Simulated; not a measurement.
## The Sc2CO2 MXene monolayer under a gate

Wanted: Fermi level and gate voltage of the Sc2CO2 MXene monolayer as it is charged.

Main program and level: unnamed code; plane-wave DFT, PBE-D3(BJ), built-in PAW, in the first sound run; inputs show where later runs differ.

### 1. Starting point

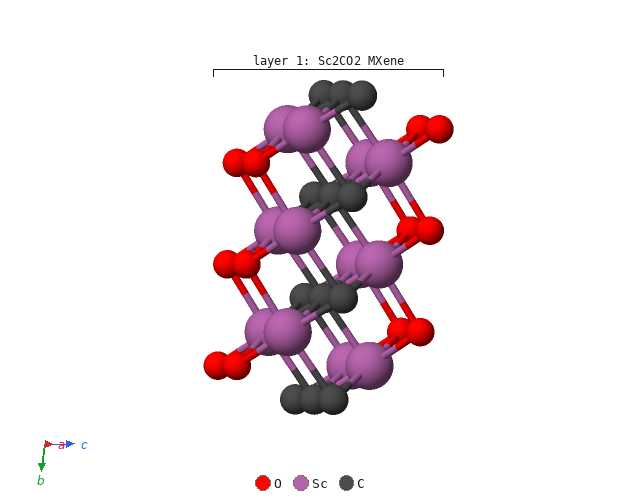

Start, viewed from the side, with the c axis across the page; oxygen red, scandium purple, carbon dark grey. 2×3×1 cells are drawn. Some periodic images of atoms are drawn too.

The cell holds 5 atoms: 2 O, 2 Sc and 1 C. Its edges and angles: a = 3.226 Å, b = 3.226 Å, c = 40.650 Å, α = 90.0°, β = 90.0°, γ = 120.0°. Vacuum lies along c.

### 2. Relaxation

The starting cell is a guess, so the in-plane lattice and the atoms are relaxed first, with the slab cut off from its images along the normal.

input.yaml reads:

```yaml
crystal:
  lattice:
    - [3.22608, 0.0, 0.0]
    - [-1.61304, 2.7938672346, 0.0]
    - [0.0, 0.0, 40.6496756124]
  atoms:
    - { symbol: O, position: [0.3333333333, 0.6666666667, 0.4403479174] }
    - { symbol: Sc, position: [0.6666666667, 0.3333333333, 0.4686854766] }
    - { symbol: C, position: [0.0, 0.0, 0.5] }
    - { symbol: Sc, position: [0.3333333333, 0.6666666667, 0.5313145234] }
    - { symbol: O, position: [0.6666666667, 0.3333333333, 0.5596520826] }
  periodic: [true, true, false]
kpoints:
  mp_grid: { grid: [12, 12, 1] }
hamiltonian:
  xc: pbe
  dispersion: d3bj
scf:
  occupations: { method: fermi_dirac, width: 0.05 }
  convergence: { dr2_threshold: 1.0e-09 }
relax:
  f_tol: 0.004
  max_steps: 90
  cell: {}
output:
  write_potential: true
  write_density: true
  volumetric_format: npy
```

Command:

```
dft run input.yaml --threads 4 --pin off --max-ram 16384MiB --backend cpu --events-out ev --progress --plain --runs-dir out
```

Numbers of over 12 decimals in the logs are rounded to 6 here.

What it wrote:

```text
Warning: relax.cell: scf.convergence.dr2_threshold = 1e-9 eV is looser than the 2.2674413942e-10 eV advised for a relaxation that steers and ends on the stress (1e-10 eV for each atom of the cell: 5, times the square of relax.cell.stress_2d_tol = 0.05 N/m over 14.8 Å (the atoms' height at the walk's start and 5 Å past either face), 3.367e-2 GPa, over a crystal's default 0.05). What an SCF threshold leaves in a stress goes as its square root, and in the free energy as the threshold itself, and one threshold admits the most on a small cell: [figures from the program's tests cut] Set scf.convergence.dr2_threshold to 2.2674413942e-10 eV or tighter. [rest of the remark cut]
Engine: dft, aarch64-unknown-linux-gnu
Pseudopotentials: kind: paw
Pseudopotential: O, paw, valence charge 6, recommended cutoff 420 eV (normal), O.paw
Pseudopotential: Sc, paw, valence charge 11, recommended cutoff 420 eV (normal), Sc.paw
Pseudopotential: C, paw, valence charge 4, recommended cutoff 420 eV (normal), C.paw
Functional definition: PBE
  parameter kappa = 0.804
  parameter beta = 0.066725
  exchange = pbe_x(kappa = kappa, mu = beta*pi^2/3)
  correlation = pbe_c(beta = beta)
Crystal: 5 atoms, lattice volume = 366.385 Å³
Basis set: ecut = 420 eV, 7299 PW (Γ), exchange–correlation on 48×48×576 points (8 copies of the dense FFT grid, shifted against one another)
Bands: 24, of which v1, the nominal top of the filled ones, is band 19 counted from 1 (18 counted from 0)
Symmetry: 12 space group operations
Space group: P-3m1 (ITA 164), of the structure as read, at distance tolerance 7.2e-5 Å
k-points: 19 of 144
Non-local potential: O, projectors of the file, l = 0: 2, l = 1: 2, l = 2: 1
Non-local potential: Sc, projectors of the file, l = 0: 3, l = 1: 2, l = 2: 3, l = 3: 1
Non-local potential: C, projectors of the file, l = 0: 2, l = 1: 2, l = 2: 1
PAW form: soft (Blöchl's): semilocal exchange-correlation on the pseudo side does not see the compensation charge
PAW one-centre angular grid: O, 110 points (default); XC on 64 Gauss nodes
PAW one-centre angular grid: Sc, 590 points (default); XC on 64 Gauss nodes
PAW one-centre angular grid: C, 110 points (default); XC on 64 Gauss nodes
Initial density: superposition of atomic densities (neutral atoms: chi_scale 0, normalization atom), corrected by the library's trained network
Initial wavefunctions: pseudopotential atomic-orbital guess
Functional: x = pbe(κ = 0.804, μ = 0.219515), c = pbe(β = 0.066725)
SCF iter   1: F=—  HF=-5660.326588 eV  |F-HF|=—  |Δ(HF+E_count)|=         —  Δρ=4.56e-3  dr2=2.30e-1  ethr=1.77e-3  ⟨swp⟩=9.3  Hψ=2876  notcnv=0
preconditioner: auto → LDOS  [metal: Δε(μ)=0.033 eV  Ē_g=8.438 eV  σ=0.050 eV  W_gap=0.16  n_scr=24 (ndim 8)  ℏωp=9.1 eV  f_vac=0.807  D(μ)=5.13/eV (n_scr^D=20)  β→1.0]
SCF iter   2: F=—  HF=-5660.310464 eV  |F-HF|=—  |Δ(HF+E_count)|=   1.61e-2  Δρ=2.14e-3  dr2=4.69e-2  ethr=6.06e-4  ⟨swp⟩=2.6  Hψ=723  notcnv=0
SCF iter   3: F=—  HF=-5660.308011 eV  |F-HF|=—  |Δ(HF+E_count)|=   2.45e-3  Δρ=1.21e-3  dr2=1.32e-2  ethr=1.23e-4  ⟨swp⟩=2.2  Hψ=676  notcnv=0
SCF iter   4: F=—  HF=-5660.307369 eV  |F-HF|=—  |Δ(HF+E_count)|=   6.42e-4  Δρ=3.34e-4  dr2=4.48e-4  ethr=3.48e-5  ⟨swp⟩=2.2  Hψ=578  notcnv=0
SCF iter   5: F=—  HF=-5660.307467 eV  |F-HF|=—  |Δ(HF+E_count)|=   9.84e-5  Δρ=1.50e-4  dr2=9.58e-5  ethr=1.18e-6  ⟨swp⟩=3.6  Hψ=1065  notcnv=0
SCF iter   6: F=—  HF=-5660.307397 eV  |F-HF|=—  |Δ(HF+E_count)|=   7.03e-5  Δρ=5.29e-5  dr2=7.77e-6  ethr=2.52e-7  ⟨swp⟩=2.8  Hψ=894  notcnv=0
SCF iter   7: F=—  HF=-5660.307399 eV  |F-HF|=—  |Δ(HF+E_count)|=   1.42e-6  Δρ=1.19e-5  dr2=6.65e-7  ethr=2.04e-8  ⟨swp⟩=3.2  Hψ=1045  notcnv=0
SCF iter   8: F=—  HF=-5660.307400 eV  |F-HF|=—  |Δ(HF+E_count)|=   1.61e-6  Δρ=2.71e-6  dr2=2.87e-8  ethr=1.75e-9  ⟨swp⟩=3.2  Hψ=986  notcnv=0
SCF iter   9: F=—  HF=-5660.307400 eV  |F-HF|=—  |Δ(HF+E_count)|=   1.20e-7  Δρ=5.52e-7  dr2=1.58e-9  ethr=7.54e-11  ⟨swp⟩=3.7  Hψ=1139  notcnv=0
SCF iter  10: F=-5660.307400 eV  HF=-5660.307400 eV  |F-HF|=6.13e-10  |Δ(HF+E_count)|=   2.02e-8  Δρ=1.16e-7  dr2=3.65e-11  ethr=2.63e-12  ⟨swp⟩=11.3  Hψ=3495  notcnv=0
SCF 1 converged in 10 iterations: F = -5660.307400 eV  dr2 = 3.65e-11
  greatest PAW one-centre occupation: 0.998 electrons in one spin orbital (limit 2), on the Sc atom at site 3 (counted from 0), in its partial waves of l = 0
relax step   1: F+E_penalty+E_count = -5660.30740029 eV  Δ(F+E_penalty+E_count) = +0.000e0 eV  max|allowed force component| = 4.992e0 eV/Å  Δτ_max = 0.0000 Å  P = -0.273 N/m  Ω = 366.385 Å³  fix = [c, alpha, beta]  reactions: c -0.000 N/m  (10 SCF iters, accepted)
Crystal: 5 atoms, lattice volume = 372.756 Å³
Basis set: ecut = 420 eV, 7431 PW (Γ), exchange–correlation on 48×48×576 points (8 copies of the dense FFT grid, shifted against one another)
Initial density: handed on by an earlier stage of this run
Initial wavefunctions: those handed on with the density
SCF iter   1: F=—  HF=-5662.562922 eV  |F-HF|=—  |Δ(HF+E_count)|=         —  Δρ=2.56e-2  dr2=3.67e0  ethr=3.10e-3  ⟨swp⟩=16.5  Hψ=3457  notcnv=0
preconditioner: auto → LDOS  [metal: Δε(μ)=0.090 eV  Ē_g=9.315 eV  σ=0.050 eV  W_gap=0.41  n_scr=24 (ndim 8)  ℏωp=9.0 eV  f_vac=0.802  D(μ)=2.62/eV (n_scr^D=14)  β→1.0]
SCF iter   2: F=—  HF=-5662.061287 eV  |F-HF|=—  |Δ(HF+E_count)|=   5.02e-1  Δρ=1.49e-2  dr2=5.23e-1  ethr=3.10e-3  ⟨swp⟩=3.4  Hψ=1089  notcnv=0  defer=2
SCF iter   3: F=—  HF=-5661.969903 eV  |F-HF|=—  |Δ(HF+E_count)|=   9.14e-2  Δρ=4.93e-3  dr2=1.75e-1  ethr=1.38e-3  ⟨swp⟩=2.7  Hψ=1008  notcnv=0  defer=1
SCF iter   4: F=—  HF=-5661.954616 eV  |F-HF|=—  |Δ(HF+E_count)|=   1.53e-2  Δρ=2.34e-3  dr2=3.30e-2  ethr=4.60e-4  ⟨swp⟩=2.7  Hψ=730  notcnv=0  defer=1
SCF iter   5: F=—  HF=-5661.949375 eV  |F-HF|=—  |Δ(HF+E_count)|=   5.24e-3  Δρ=6.43e-4  dr2=1.61e-3  ethr=8.68e-5  ⟨swp⟩=2.6  Hψ=817  notcnv=0
SCF iter   6: F=—  HF=-5661.949642 eV  |F-HF|=—  |Δ(HF+E_count)|=   2.67e-4  Δρ=1.83e-4  dr2=1.98e-4  ethr=4.24e-6  ⟨swp⟩=3.3  Hψ=970  notcnv=0
SCF iter   7: F=—  HF=-5661.949638 eV  |F-HF|=—  |Δ(HF+E_count)|=   3.50e-6  Δρ=4.43e-5  dr2=7.57e-6  ethr=5.22e-7  ⟨swp⟩=3.1  Hψ=882  notcnv=0
SCF iter   8: F=—  HF=-5661.949731 eV  |F-HF|=—  |Δ(HF+E_count)|=   9.26e-5  Δρ=1.59e-5  dr2=7.18e-7  ethr=1.99e-8  ⟨swp⟩=3.1  Hψ=974  notcnv=0
SCF iter   9: F=—  HF=-5661.949729 eV  |F-HF|=—  |Δ(HF+E_count)|=   2.25e-6  Δρ=3.65e-6  dr2=3.45e-8  ethr=1.89e-9  ⟨swp⟩=3.2  Hψ=1016  notcnv=0
SCF iter  10: F=—  HF=-5661.949729 eV  |F-HF|=—  |Δ(HF+E_count)|=   1.07e-7  Δρ=7.34e-7  dr2=1.23e-9  ethr=9.07e-11  ⟨swp⟩=3.2  Hψ=980  notcnv=0
[...]
SCF iter   6: F=—  HF=-5662.113250 eV  |F-HF|=—  |Δ(HF+E_count)|=   4.04e-7  Δρ=8.42e-5  dr2=3.44e-5  ethr=1.07e-6  ⟨swp⟩=3.2  Hψ=861  notcnv=0
SCF iter   7: F=—  HF=-5662.113270 eV  |F-HF|=—  |Δ(HF+E_count)|=   1.96e-5  Δρ=1.98e-5  dr2=1.54e-6  ethr=9.05e-8  ⟨swp⟩=2.9  Hψ=853  notcnv=0
SCF iter   8: F=—  HF=-5662.113272 eV  |F-HF|=—  |Δ(HF+E_count)|=   1.95e-6  Δρ=5.71e-6  dr2=9.10e-8  ethr=4.06e-9  ⟨swp⟩=3.0  Hψ=946  notcnv=0
SCF iter   9: F=—  HF=-5662.113272 eV  |F-HF|=—  |Δ(HF+E_count)|=   1.14e-7  Δρ=1.27e-6  dr2=4.09e-9  ethr=2.39e-10  ⟨swp⟩=3.2  Hψ=994  notcnv=0
SCF iter  10: F=-5662.113272 eV  HF=-5662.113272 eV  |F-HF|=3.82e-9  |Δ(HF+E_count)|=   3.15e-8  Δρ=2.41e-7  dr2=1.36e-10  ethr=2.63e-12  ⟨swp⟩=11.3  Hψ=3549  notcnv=0
SCF 3 converged in 10 iterations: F = -5662.113272 eV  dr2 = 1.36e-10
relax step   3: F+E_penalty+E_count = -5662.11327183 eV  Δ(F+E_penalty+E_count) = -1.635e-1 eV  max|allowed force component| = 8.695e-1 eV/Å  Δτ_max = 0.0671 Å  P = -1.880 N/m  Ω = 369.687 Å³  energy of the carried Pulay correction = -1.688e-3 eV  fix = [c, alpha, beta]  reactions: c -0.000 N/m  (10 SCF iters, accepted)
[...]
relax step   4: F+E_penalty+E_count = -5662.20564922 eV  Δ(F+E_penalty+E_count) = -9.238e-2 eV  max|allowed force component| = 1.397e-1 eV/Å  Δτ_max = 0.1091 Å  P = +0.341 N/m  Ω = 362.202 Å³  energy of the carried Pulay correction = +2.161e-3 eV  fix = [c, alpha, beta]  reactions: c +0.000 N/m  (11 SCF iters, accepted)
[...]
relax step   5: F+E_penalty+E_count = -5662.20955581 eV  Δ(F+E_penalty+E_count) = -3.907e-3 eV  max|allowed force component| = 4.496e-2 eV/Å  Δτ_max = 0.0314 Å  P = -0.004 N/m  Ω = 362.068 Å³  energy of the carried Pulay correction = +2.230e-3 eV  fix = [c, alpha, beta]  reactions: c -0.000 N/m  (10 SCF iters, accepted)
[...]
relax step   6: F+E_penalty+E_count = -5662.20912345 eV  Δ(F+E_penalty+E_count) = +4.324e-4 eV  max|allowed force component| = 2.783e-2 eV/Å  Δτ_max = 0.0080 Å  P = -0.107 N/m  Ω = 363.050 Å³  energy of the carried Pulay correction = +1.721e-3 eV  fix = [c, alpha, beta]  reactions: c -0.000 N/m  (9 SCF iters, accepted)
[...]
relax step   7: F+E_penalty+E_count = -5662.20960760 eV  Δ(F+E_penalty+E_count) = -4.841e-4 eV  max|allowed force component| = 1.353e-3 eV/Å  Δτ_max = 0.0042 Å  P = +0.015 N/m  Ω = 362.429 Å³  energy of the carried Pulay correction = +2.043e-3 eV  fix = [c, alpha, beta]  reactions: c +0.000 N/m  (8 SCF iters, accepted)
Initial wavefunctions: pseudopotential atomic-orbital guess (no wavefunctions were taken with the density)
iter 1 solved again at ethr=7.68e-8 eV; its pass at ethr=3.10e-3 eV (dr2=2.92e-5 eV) is discarded
SCF iter   1: F=—  HF=-5662.207916 eV  |F-HF|=—  |Δ(HF+E_count)|=         —  Δρ=3.02e-5  dr2=5.01e-7  ethr=7.68e-8  ⟨swp⟩=5.9  Hψ=4830  notcnv=0
preconditioner: auto → LDOS  [metal: Δε(μ)=0.058 eV  Ē_g=9.087 eV  σ=0.050 eV  W_gap=0.26  n_scr=24 (ndim 8)  ℏωp=9.1 eV  f_vac=0.802  D(μ)=3.31/eV (n_scr^D=16)  β→1.0]
SCF iter   2: F=—  HF=-5662.207893 eV  |F-HF|=—  |Δ(HF+E_count)|=   2.30e-5  Δρ=1.20e-5  dr2=3.60e-7  ethr=1.32e-9  ⟨swp⟩=3.2  Hψ=1006  notcnv=0
SCF iter   3: F=—  HF=-5662.207893 eV  |F-HF|=—  |Δ(HF+E_count)|=   4.67e-8  Δρ=2.34e-6  dr2=2.45e-8  ethr=9.46e-10  ⟨swp⟩=2.6  Hψ=781  notcnv=0
SCF iter   4: F=—  HF=-5662.207893 eV  |F-HF|=—  |Δ(HF+E_count)|=   6.75e-8  Δρ=1.16e-6  dr2=7.60e-9  ethr=6.45e-11  ⟨swp⟩=3.2  Hψ=943  notcnv=0
SCF iter   5: F=—  HF=-5662.207893 eV  |F-HF|=—  |Δ(HF+E_count)|=   1.50e-8  Δρ=7.40e-7  dr2=3.45e-9  ethr=2.00e-11  ⟨swp⟩=2.1  Hψ=640  notcnv=0
SCF iter   6: F=-5662.207893 eV  HF=-5662.207893 eV  |F-HF|=8.75e-9  |Δ(HF+E_count)|=   1.72e-8  Δρ=2.25e-7  dr2=2.97e-10  ethr=2.63e-12  ⟨swp⟩=12.5  Hψ=3861  notcnv=0
SCF 8 converged in 6 iterations: F = -5662.207893 eV  dr2 = 2.97e-10
relax step   8: F+E_penalty+E_count = -5662.20789324 eV  Δ(F+E_penalty+E_count) = +1.714e-3 eV  max|allowed force component| = 1.262e-3 eV/Å  Δτ_max = 0.0000 Å  P = -0.038 N/m  Ω = 362.429 Å³  fix = [c, alpha, beta]  reactions: c -0.000 N/m  stress off target by 3.76e-2 N/m on what of the cell is left free  SCF on the basis re-selected at this cell (its energy is not comparable with the rows above)  (6 SCF iters)
basis re-selected at this cell: Δ(F+E_penalty+E_count) = +1.714e-3 eV, ΔP = -0.053 N/m vs the last step (what re-selecting the basis moved, of the pressure what is left beyond the Pulay correction that the steps carried, after the strain that the cell walked since its last selection, with what the two solves' SCF thresholds leave and, on support functions, any second-order correction that the steps lacked; it is no m [...]
WARN: The output density's exchange-correlation potential varies sharply where the density is thin. Do not read a vacuum level from v_tot or v_xc, or from such a field of the output density. On a cell that repeats whose density bears no net charge and no dipole along the vacuum's axis use v_es (v_loc + v_h of the components); under efield.dipole_correction with no amplitude use v_es + v_field, which holds any externa [...]
SCF converged after 6 iterations
Free energy (F): -5662.207893 eV
Harris-Foulkes:  -5662.207893 eV  (|F-HF|=8.75e-9)
Internal energy: -5662.182037 eV  (E = F + TS)
E sigma→0 (E₀):  -5662.194965 eV
Entropy (-TS):   -0.025857 eV (-5.171 meV/atom)
Fermi energy:    -6.527480 eV
--- Per-component energies (eV) ---
  E_band       = -878.287105
  E_kinetic    = 960.064871
  E_local      = -118902.564807  (includes V_loc(G=0)·N_el)
  E_nonlocal   = 282.635347
  E_hartree    = 58797.603532
  E_xc         = -405.795292
  E_vxc        = -508.058940  (∫ρ·V_xc dr)
  E_paw        = -2323.283477  (= ΣΔE_a)
  E_vpaw       = -305.576381  (= ΣTr[D̂ρ^β])
  E_aug_tail   = 0.004897  (compensation charges beyond the density's cutoff)
  E_ewald      = 55930.035891
  E_disp       = -0.882999  (pairwise vdW)
  E_smearing   = -0.025857  (= −TS)
  E_closure    = -0.000000  (closes the sum)
  Σ components = -5662.207893   (vs F -5662.207893, Δ=0.00e0)
--- Forces (eV/Å), atoms counted from 1 ---
  atom   1  O      0.00000000    -0.00000000    -0.00126185
  atom   2  Sc     0.00000000     0.00000000     0.00089951
  atom   3  C     -0.00000000     0.00000000     0.00000000
  atom   4  Sc     0.00000000    -0.00000000    -0.00089951
  atom   5  O      0.00000000     0.00000000     0.00126185
  max |Σ_I F_I| component: 9.25e-18 eV/Å
--- 2D stress c σ (N/m, compression-positive) ---
       -0.037623      -0.000000      -0.000000
       -0.000000      -0.037623      -0.000000
       -0.000000      -0.000000      -0.000000
  P = ½ c Tr σ = -0.0376 N/m
--- Band table (eV; the first three rows and the last of 19) ---
  k-point 0: bands = [... 15 lower, -9.5703, -9.2921, -6.7900, -4.7877, -4.7877, -2.3619, -2.3619, -2.0166, ... 1 higher]
  k-point 1: bands = [... 15 lower, -9.5246, -9.2223, -6.6725, -5.2407, -4.9516, -2.3888, -2.2713, -2.1862, ... 1 higher]
  k-point 2: bands = [... 15 lower, -9.4018, -9.0507, -6.4926, -6.2095, -5.3003, -2.6645, -2.2059, -2.0630, ... 1 higher]
  k-point 18: bands = [... 15 lower, -8.8693, -8.8693, -7.6375, -7.4661, -7.4661, -2.9022, -2.0959, -2.0445, ... 1 higher]
  the weakly bound empty levels are not read free of the cell's end (no_gap_told)
--- Relaxed structure (7 steps of the walk, 7 accepted, 1 SCFs on fresh bases) ---
  F+E_penalty+E_count = -5662.20789324 eV   max|allowed force component| = 1.262e-3 eV/Å   (the final SCF, on the basis selected at the relaxed cell)
  cell:  # Å, volume = 362.4289 Å³
    - [3.208615, 0, 0]
    - [-1.604307, 2.778742, 0]
    - [0, 0, 40.6496756124]
  atoms:
    - { symbol: O, position: [0.333333, 0.666667, 0.440001] }
    - { symbol: Sc, position: [0.666667, 0.333333, 0.458684] }
    - { symbol: C, position: [0, 0, 0.500000] }
    - { symbol: Sc, position: [0.333333, 0.666667, 0.541316] }
    - { symbol: O, position: [0.666667, 0.333333, 0.559999] }
```

Wall time 30 s (4 threads of Arm Neoverse V1, shared host); peak memory 0.77 GiB; 1.9 min of CPU time.

Relaxation path:

| step | energy less that of the first step (eV) | largest force component (eV/Å) | volume (Å³) |
| --- | --- | --- | --- |
| 1 | 0.0000 | 4.9922 | 366.39 |
| 2 | -1.6423 | 1.6505 | 372.76 |
| 3 | -1.8059 | 0.8695 | 369.69 |
| 4 | -1.8982 | 0.1397 | 362.20 |
| 5 | -1.9022 | 0.0450 | 362.07 |
| 6 | -1.9017 | 0.0278 | 363.05 |
| 7 | -1.9022 | 0.0014 | 362.43 |
| 8* | -1.9005 | 0.0013 | 362.43 |

Relaxation steps marked * repeat the geometry before them on a plane-wave basis chosen anew for their cell, so energy and pressure can jump there.

The run keeps the 12 symmetry operations that it works with, so distortions that break them were not tested.

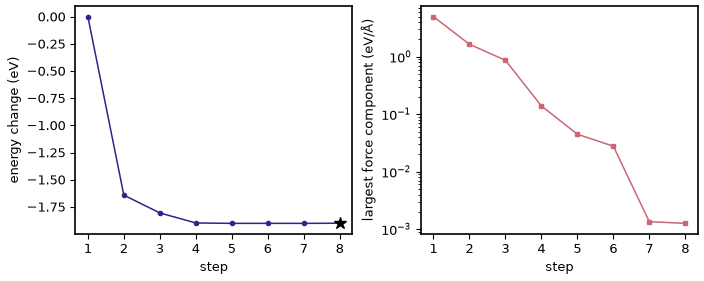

Energy and largest force along the relaxation. Stars mark steps on a basis chosen anew.

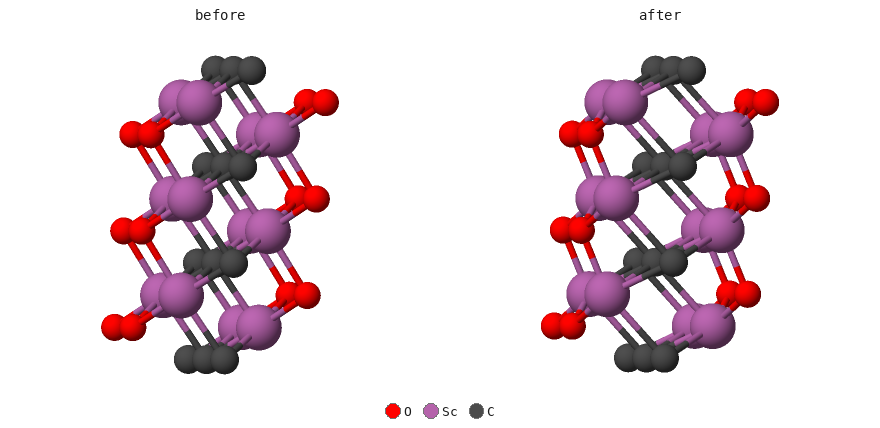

The structure before and after the relaxation, drawn at the same scale.

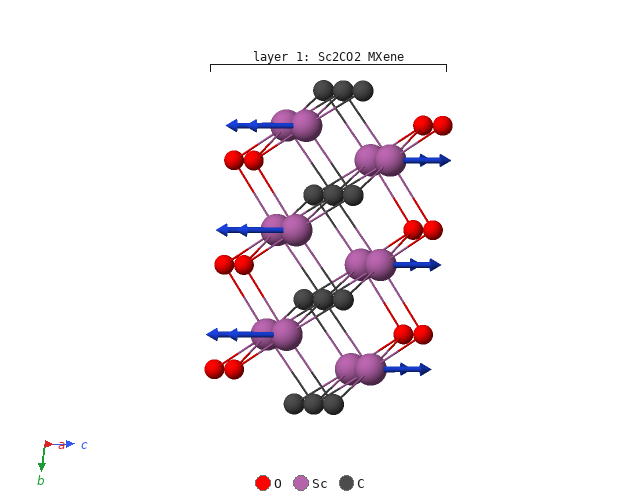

Displacements in the relaxation, exaggerated, measured against the changing cell; the longest in the cell stands for 0.41 Å. 2×3×1 cells are drawn. Some periodic images of atoms are drawn too.

| cell as run | before | after | change |
| --- | --- | --- | --- |
| a (Å) | 3.226 | 3.209 | -0.5 % |
| b (Å) | 3.226 | 3.209 | -0.5 % |

The atoms that moved most (Å, along periodic axes as changes of fractional coordinates times the final cell, across vacuum about the mean position):

| atom | dx | dy | dz | length |
| --- | --- | --- | --- | --- |
| Sc4 | 0.000 | 0.000 | 0.407 | 0.407 |
| Sc2 | 0.000 | 0.000 | -0.407 | 0.407 |
| O5 | 0.000 | 0.000 | 0.014 | 0.014 |
| O1 | 0.000 | 0.000 | -0.014 | 0.014 |

The relaxed structure:

```xyz
5
Lattice="3.2086 0.0000 0.0000 -1.6043 2.7787 0.0000 0.0000 0.0000 40.6497" Properties=species:S:1:pos:R:3
O     0.0000    1.8525   17.8859
Sc    1.6043    0.9262   18.6454
C     0.0000    0.0000   20.3248
Sc    0.0000    1.8525   22.0043
O     1.6043    0.9262   22.7638
```

This step gave:

```yaml
energy_at_zero_smearing: -5662.1950 eV
```

The lattice constant a goes from 3.226 to 3.209 Å.

[end of part 1 of 4]

[Logs are printed without paths, hosts, clocks, repeated set-up lines and the standing remarks that a program may print on its own settings, such as how far it seeks lower states.]

[Hosts, paths, dates, database ids (printed as entryN), source tags and the programs' standing remarks are cut or masked in the printed files.]

[Maps of the electrostatic potential energy from the program leave out the sawtooth potential of an applied field or a dipole correction, so their vacuum need not be flat; planar profiles and work functions include it.]
